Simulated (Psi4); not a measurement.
# PBE-D2/def2-TZVP (density fitting, counterpoise (cp, nocp), fragments set) run of AlHClF (SMILES [AlH].FCl)

Wanted: the interaction energy of AlHClF. 

Program for the calculation: Psi4 1.11.

8 further runs of the same task are left out: 1 that didn't finish, 7 set aside as unsound or not needed. Runs told in other sessions of the task aren't counted.

**1. The structure to begin with**

The species is AlHClF (4 atoms), meant as a singlet with charge 0. SMILES: `[AlH].FCl`.

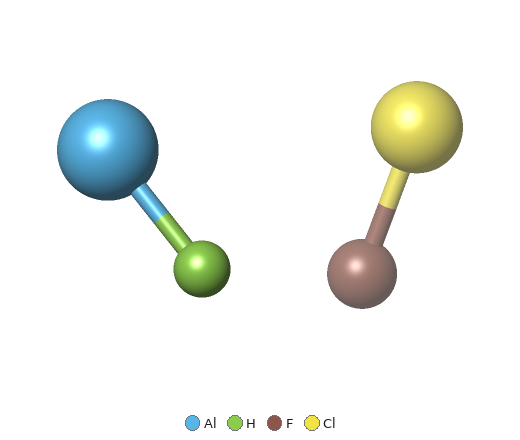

The structure, seen from a chosen angle (aluminium blue, hydrogen green, fluorine brown, chlorine yellow).

**2. The interaction energy at PBE-D2/def2-TZVP (density fitting, counterpoise (cp, nocp), fragments set)**

File job.dat:

```
memory 1600 mb

molecule {
  0 1
  Al     0.000000     0.000000    -0.806740
  H      0.000000     0.000000     0.806740
  --
  0 1
  F      1.025510    -1.875330     1.671250
  Cl     2.486010    -1.637950     0.870890
  symmetry c1
  no_reorient
  no_com
}

set basis def2-TZVP
set reference rks

energy_value, wavefunction = energy("pbe-d2", bsse_type=['cp', 'nocp'], return_wfn=True)
```

Launch:

```console
psi4 job.dat job.out -n 1
```

job.out:

```text
Psi4 1.11 release

  //>>>>>>>>>>>>>>>>>>>>>>>>>>>>>>>>>>>//
  //   ManyBody Setup: N-Body Levels 2 //
  //<<<<<<<<<<<<<<<<<<<<<<<<<<<<<<<<<<<//

    Model chemistry "(auto)" (§A):          5
        Number of 1-body computations:      4 (nocp: 2, cp: 2, vmfc_compute: 0)
        Number of 2-body computations:      1 (nocp: 1, cp: 1, vmfc_compute: 0)

    -----------------------------------------------------------------------
                               Psi4 1.11 release

    h
    h
    h

    -----------------------------------------------------------------------

    Memory:     1.5 GiB
    Threads:    1
                ecpint, einsums, f̶o̶r̶t̶e̶, gauxc, gcp, g̶d̶m̶a̶, geometric, g̶p̶u̶_̶d̶f̶c̶c̶,
                i̶n̶t̶e̶g̶r̶a̶t̶o̶r̶x̶x̶, i̶p̶i̶, libefp, m̶d̶i̶, m̶p̶2̶d̶, m̶r̶c̶c̶, ooo,
                o̶p̶e̶n̶f̶e̶r̶m̶i̶o̶n̶p̶s̶i̶4̶, pcmsolver, p̶s̶i̶4̶f̶o̶c̶k̶c̶i̶, p̶s̶i̶x̶a̶s̶,
                p̶y̶e̶i̶n̶s̶u̶m̶s̶, r̶e̶s̶p̶, s̶i̶m̶i̶n̶t̶, s̶n̶s̶m̶p̶2̶,
                v̶2̶r̶d̶m̶_̶c̶a̶s̶s̶c̶f̶

   => Loading Basis Set <=

    Name: DEF2-TZVP
    Role: ORBITAL
    Keyword: BASIS

   => PBE-D2: Empirical Dispersion <=

        s6 =       0.750000
    alpha6 =      20.000000
       sr6 =       1.100000

         ---------------------------------------------------------
                                   SCF
                              RKS Reference
                        1 Threads,   1525 MiB Core
         ---------------------------------------------------------

  ==> Geometry <==

    Molecular point group: c1
    Full point group: C_inf_v

    Geometry (in Bohr), charge = 0, multiplicity = 1:

       Center              X                  Y                   Z               Mass
    ------------   -----------------  -----------------  -----------------  -----------------
         AL           0.000000000000     0.000000000000    -1.524517654452    26.981538530000
         H            0.000000000000     0.000000000000     1.524517654452     1.007825032230

  Running in c1 symmetry.

  Rotational constants: A = ************  B =      0.92541  C =      0.92541 [cm^-1]
  Rotational constants: A = ************  B =  27743.22822  C =  27743.22822 [MHz]
  Nuclear repulsion =    4.263643639035016

  Charge       = 0
  Multiplicity = 1
  Electrons    = 14
  Nalpha       = 7
  Nbeta        = 7

  ==> Algorithm <==

  SCF Algorithm Type is DF.
  DIIS enabled.
  MOM disabled.
  Fractional occupation disabled.
  Guess Type is SAD.
  Energy threshold   = 1.00e-06
  Density threshold  = 1.00e-06
  Integral threshold = 1.00e-12

  ==> Primary Basis <==

  Basis Set: DEF2-TZVP
    Blend: DEF2-TZVP
    Number of shells: 17
    Number of basis functions: 43
    Number of Cartesian functions: 48
    Spherical Harmonics?: true
    Max angular momentum: 3

  ==> DFT Potential <==

   => LibXC <=

    Version 7.1.2

   => Composite Functional: PBE-D2 <=

    PBE GGA Exchange-Correlation Functional

    Deriv               =              1
    GGA                 =           TRUE
    Meta                =          FALSE

    Exchange Hybrid     =          FALSE
    MP2 Hybrid          =          FALSE

   => Exchange Functionals <=

    1.0000     XC_GGA_X_PBE

   => Correlation Functionals <=

    1.0000     XC_GGA_C_PBE

   => LibXC Density Thresholds  <==

    XC_GGA_C_PBE:  1.00E-12
    XC_GGA_X_PBE:  1.00E-15

   => Molecular Quadrature <=

    Radial Scheme          =       TREUTLER
    Pruning Scheme         =           NONE
    Nuclear Scheme         =       TREUTLER

    Blocking Scheme        =         OCTREE
    BS radius alpha        =              1
    Pruning alpha          =              1
    Radial Points          =             75
    Spherical Points       =            302
    Total Points           =          43429
    Total Blocks           =            399
    Max Points             =            251
    Max Functions          =             43
    Weights Tolerance      =       1.00E-15

   => Loading Basis Set <=

    Name: (DEF2-TZVP AUX)
    Role: JKFIT
    Keyword: DF_BASIS_SCF

  ==> Integral Setup <==

  DFHelper Memory: AOs need 0.003 GiB; user supplied 1.068 GiB.
  SCF_SUBTYPE=INCORE selected. In-core MEM_DF algorithm will be used.
  Using in-core AOs.

  ==> MemDFJK: Density-Fitted J/K Matrices <==

    J tasked:                   Yes
    K tasked:                    No
    wK tasked:                   No
    Memory [MiB]:              1093
    Algorithm:                 Core
    Schwarz Cutoff:           1E-12
    Mask sparsity (%):       0.0000
    Fitting Condition:        1E-10

   => Auxiliary Basis Set <=

  Basis Set: (DEF2-TZVP AUX)
    Blend: DEF2-UNIVERSAL-JKFIT
    Number of shells: 44
    Number of basis functions: 146
    Number of Cartesian functions: 175
    Spherical Harmonics?: true
    Max angular momentum: 4

  Cached 100.0% of DFT collocation blocks in 0.050 [GiB].

  Minimum eigenvalue in the overlap matrix is 1.4716537123E-02.
  Reciprocal condition number of the overlap matrix is 3.8356370000E-03.
    Using symmetric orthogonalization.

  ==> Pre-Iterations <==

  SCF Guess: Superposition of Atomic Densities via on-the-fly atomic UHF (no occupation information).

   -------------------------
    Irrep   Nso     Nmo
   -------------------------
     A         43      43
   -------------------------
    Total      43      43
   -------------------------

  ==> Iterations <==

                           Total Energy        Delta E     RMS |[F,P]|

[... 1 line left out ...]
   @DF-RKS iter   1:  -242.79864609388227   -2.77917e-01   6.44326e-03 ADIIS/DIIS
[... 1 line left out ...]
   @DF-RKS iter   3:  -242.83658090615671   -1.90172e-02   3.73114e-04 ADIIS/DIIS
[... 1 line left out ...]
   @DF-RKS iter   5:  -242.83692804956294   -4.03457e-05   1.43193e-05 DIIS
[... 1 line left out ...]
  Energy and wave function converged.
[... 29 lines left out ...]
  @DF-RKS Final Energy:  -242.83692841970813
[... 4 lines left out ...]
    One-Electron Energy =                -345.9353158193057425
[... 1 line left out ...]
    DFT Exchange-Correlation Energy =     -18.8045807901161055
[... 1 line left out ...]
    VV10 Nonlocal Energy =                  0.0000000000000000
[... 15 lines left out ...]
 Dipole X            :          0.0000000            0.0000000            0.0000000
[... 1 line left out ...]
 Dipole Z            :         18.3246105          -18.2942119            0.0303987
[... 123 lines left out ...]
                           Total Energy        Delta E     RMS |[F,P]|
[... 2 lines left out ...]
   @DF-RKS iter   1:  -559.71390926123672   -1.33291e-01   5.07840e-03 ADIIS/DIIS
[... 1 line left out ...]
   @DF-RKS iter   3:  -559.72659775295097   -1.01491e-01   2.96263e-03 ADIIS/DIIS
[... 1 line left out ...]
   @DF-RKS iter   5:  -559.74145252833557   -2.63094e-04   6.11985e-05 DIIS
[... 1 line left out ...]
   @DF-RKS iter   7:  -559.74146214811162   -4.14906e-07   4.50346e-06 DIIS
[... 1 line left out ...]
  Energy and wave function converged.
[... 12 lines left out ...]
  @DF-RKS Final Energy:  -559.74146218289764
[... 4 lines left out ...]
    One-Electron Energy =                -869.9612919734540810
[... 1 line left out ...]
    DFT Exchange-Correlation Energy =     -38.3503558294673539
[... 1 line left out ...]
    VV10 Nonlocal Energy =                  0.0000000000000000
[... 15 lines left out ...]
 Dipole X            :        -96.9747352           97.3053241            0.3305889
[... 1 line left out ...]
 Dipole Z            :        -56.5826481           56.4014840           -0.1811641
[... 125 lines left out ...]
                           Total Energy        Delta E     RMS |[F,P]|
[... 2 lines left out ...]
   @DF-RKS iter   1:  -802.51144661142689   -3.45869e-01   3.92252e-03 ADIIS/DIIS
[... 1 line left out ...]
   @DF-RKS iter   3:  -801.99141898237781   -1.48507e-01   8.58656e-03 ADIIS/DIIS
[... 1 line left out ...]
   @DF-RKS iter   5:  -802.57787796842388   -1.51211e-02   6.16142e-04 ADIIS/DIIS
[... 1 line left out ...]
   @DF-RKS iter   7:  -802.58258630868841   -1.92962e-03   1.28662e-04 ADIIS/DIIS
[... 1 line left out ...]
   @DF-RKS iter   9:  -802.58274328597884   -9.74696e-05   2.23043e-05 DIIS
[... 1 line left out ...]
   @DF-RKS iter  11:  -802.58275189613448   -2.02039e-06   1.56663e-06 DIIS
[... 1 line left out ...]
  Energy and wave function converged.
[... 12 lines left out ...]
  @DF-RKS Final Energy:  -802.58275193456450
[... 4 lines left out ...]
    One-Electron Energy =               -1332.5381924215939762
[... 1 line left out ...]
    DFT Exchange-Correlation Energy =     -57.1691472582489340
[... 1 line left out ...]
    VV10 Nonlocal Energy =                  0.0000000000000000
[... 15 lines left out ...]
 Dipole X            :        -97.2835268           97.3053241            0.0217973
[... 1 line left out ...]
 Dipole Z            :        -38.3897135           38.1072722           -0.2824413
[... 55 lines left out ...]
   @DF-RKS iter SAD:  -242.52072838839032   -2.42521e+02   0.00000e+00
[... 1 line left out ...]
   @DF-RKS iter   2:  -242.81757506166278   -1.89124e-02   1.75617e-03 ADIIS/DIIS
[... 1 line left out ...]
   @DF-RKS iter   4:  -242.83691172691536   -2.85351e-04   6.15574e-05 DIIS
[... 1 line left out ...]
   @DF-RKS iter   6:  -242.83695232636776   -3.59088e-07   2.86537e-07 DIIS
[... 7 lines left out ...]
    Final Occupation by Irrep:
[... 9 lines left out ...]
    Nuclear Repulsion Energy =              4.2636436390350161
[... 1 line left out ...]
    Two-Electron Energy =                 117.6388270565124117
[... 1 line left out ...]
    Empirical Dispersion Energy =          -0.0000083425105927
[... 1 line left out ...]
    Total Energy =                       -242.8369523263677650
[... 1 line left out ...]
Computation Completed

Properties will be evaluated at   0.000000,   0.000000,   0.000000 [a0]

Properties computed using the SCF density matrix

 Multipole Moments:

 ------------------------------------------------------------------------------------
     Multipole            Electronic (a.u.)      Nuclear  (a.u.)        Total (a.u.)
 ------------------------------------------------------------------------------------

 L = 1.  Multiply by 2.5417464519 to convert [e a0] to [Debye]
 Dipole X            :         -0.0012131            0.0000000           -0.0012131
 Dipole Y            :          0.0011533            0.0000000            0.0011533
 Dipole Z            :         18.3236939          -18.2942119            0.0294820
 Magnitude           :                                                    0.0295295

 ------------------------------------------------------------------------------------

	total time  =          2 seconds =       0.03 minutes

    Psi4 run time: 0:00:02.11

    -----------------------------------------------------------------------
                               Psi4 1.11 release

    h
    h
    h

    -----------------------------------------------------------------------

    Memory:     1.5 GiB
    Threads:    1
                ecpint, einsums, f̶o̶r̶t̶e̶, gauxc, gcp, g̶d̶m̶a̶, geometric, g̶p̶u̶_̶d̶f̶c̶c̶,
                i̶n̶t̶e̶g̶r̶a̶t̶o̶r̶x̶x̶, i̶p̶i̶, libefp, m̶d̶i̶, m̶p̶2̶d̶, m̶r̶c̶c̶, ooo,
                o̶p̶e̶n̶f̶e̶r̶m̶i̶o̶n̶p̶s̶i̶4̶, pcmsolver, p̶s̶i̶4̶f̶o̶c̶k̶c̶i̶, p̶s̶i̶x̶a̶s̶,
                p̶y̶e̶i̶n̶s̶u̶m̶s̶, r̶e̶s̶p̶, s̶i̶m̶i̶n̶t̶, s̶n̶s̶m̶p̶2̶,
                v̶2̶r̶d̶m̶_̶c̶a̶s̶s̶c̶f̶

  ==> Geometry <==

    Molecular point group: c1
    Full point group: C1

    Geometry (in Bohr), charge = 0, multiplicity = 1:

       Center              X                  Y                   Z               Mass
    ------------   -----------------  -----------------  -----------------  -----------------
      Gh(AL)          0.000000000000     0.000000000000    -1.524517654452    26.981538530000
      Gh(H)           0.000000000000     0.000000000000     1.524517654452     1.007825032230
         F            1.937933038918    -3.543860094855     3.158204787171    18.998403162730
         CL           4.697878045149    -3.095276907194     1.645743585400    34.968852682000

  Running in c1 symmetry.

  Rotational constants: A =      0.36370  B =      0.03712  C =      0.03450 [cm^-1]
  Rotational constants: A =  10903.40386  B =   1112.86587  C =   1034.36919 [MHz]
  Nuclear repulsion =   48.128291764052321

  Charge       = 0
  Multiplicity = 1
  Electrons    = 26
  Nalpha       = 13
  Nbeta        = 13

  ==> Iterations <==

                           Total Energy        Delta E     RMS |[F,P]|

   @DF-RKS iter SAD:  -559.58062478530064   -5.59581e+02   0.00000e+00
   @DF-RKS iter   1:  -559.71491721473217   -1.34292e-01   3.09787e-03 ADIIS/DIIS
   @DF-RKS iter   2:  -559.62510749774231    8.98097e-02   5.41707e-03 ADIIS/DIIS
   @DF-RKS iter   3:  -559.72619416997247   -1.01087e-01   1.88596e-03 ADIIS/DIIS
   @DF-RKS iter   4:  -559.74199864814466   -1.58045e-02   2.01730e-04 ADIIS/DIIS
   @DF-RKS iter   5:  -559.74222422975424   -2.25582e-04   3.88253e-05 DIIS
   @DF-RKS iter   6:  -559.74223411791979   -9.88817e-06   9.03212e-06 DIIS
   @DF-RKS iter   7:  -559.74223454849698   -4.30577e-07   2.88677e-06 DIIS
   @DF-RKS iter   8:  -559.74223458675226   -3.82553e-08   3.02919e-07 DIIS
  Energy and wave function converged.

  ==> Post-Iterations <==

   Electrons on quadrature grid:
      Ntotal   =   25.9999992868 ; deviation = -7.132e-07

    Orbital Energies [Eh]
    ---------------------

    Doubly Occupied:

       1A   -100.743634     2A    -24.311061     3A     -9.251305
       4A     -7.082893     5A     -7.061173     6A     -7.061163
       7A     -1.128500     8A     -0.767678     9A     -0.491744
      10A     -0.417973    11A     -0.417919    12A     -0.291632
      13A     -0.291563

    Virtual:

      14A     -0.180085    15A      0.042976    16A      0.104053
      17A      0.105606    18A      0.110993    19A      0.215472
      20A      0.264609    21A      0.276400    22A      0.287073
[... 29 lines of this table left out ...]
     110A     56.096674   111A     92.438028

    Final Occupation by Irrep:
              A
    DOCC [    13 ]
    NA   [    13 ]
    NB   [    13 ]

  @DF-RKS Final Energy:  -559.74223458675226

   => Energetics <=

    Nuclear Repulsion Energy =             48.1282917640523209
    One-Electron Energy =                -869.9292720686851226
    Two-Electron Energy =                 300.4063906740035463
    DFT Exchange-Correlation Energy =     -38.3476399630939966
    Empirical Dispersion Energy =          -0.0000049930289683
    VV10 Nonlocal Energy =                  0.0000000000000000
    Total Energy =                       -559.7422345867522608

Computation Completed

Properties will be evaluated at   0.000000,   0.000000,   0.000000 [a0]

Properties computed using the SCF density matrix

 Multipole Moments:

 ------------------------------------------------------------------------------------
     Multipole            Electronic (a.u.)      Nuclear  (a.u.)        Total (a.u.)
 ------------------------------------------------------------------------------------

 L = 1.  Multiply by 2.5417464519 to convert [e a0] to [Debye]
 Dipole X            :        -96.9670478           97.3053241            0.3382764
 Dipole Y            :         84.5547590          -84.5144483            0.0403108
 Dipole Z            :        -56.5691760           56.4014840           -0.1676920
 Magnitude           :                                                    0.3797057

 ------------------------------------------------------------------------------------

	total time  =          3 seconds =       0.05 minutes

    Psi4 run time: 0:00:02.66

  //>>>>>>>>>>>>>>>>>>>>>>>>>>>>>>>>>>>//
  //          ManyBody Results         //
  //<<<<<<<<<<<<<<<<<<<<<<<<<<<<<<<<<<<//

   ==> N-Body: Counterpoise Corrected (CP) energies <==

              MC n-Body  Total Energy            Interaction Energy                          N-body Contribution to Interaction Energy
                         [Eh]                    [Eh]                  [kcal/mol]            [Eh]                  [kcal/mol]
              §A  1     -802.578390602606        0.000000000000        0.000000000000        0.000000000000        0.000000000000
     FULL/RTN §A  2     -802.581955624050       -0.003565021445       -2.237084730645       -0.003565021445       -2.237084730645

   MC Legend: §A: "(auto)"

   ==> N-Body: Non-Counterpoise Corrected (NoCP) energies <==

              MC n-Body  Total Energy            Interaction Energy                          N-body Contribution to Interaction Energy
                         [Eh]                    [Eh]                  [kcal/mol]            [Eh]                  [kcal/mol]
              §A  1     -802.578390602606        0.000000000000        0.000000000000        0.000000000000        0.000000000000
     FULL/RTN §A  2     -802.582751934564       -0.004361331959       -2.736777122412       -0.004361331959       -2.736777122412

   MC Legend: §A: "(auto)"

    Psi4 run time: 0:00:12.34

[set-up sections that repeat, and orbital energies of the middle runs, are left out above]
```

Wall time 14 s (1 thread of AMD EPYC 7B13 (Zen 3), shared host); peak memory 0.47 GiB.

**3. What came out**

At PBE-D2/def2-TZVP (density fitting, counterpoise (cp, nocp), fragments set):

```
          quantity         value
interaction energy  -9.36 kJ/mol
```
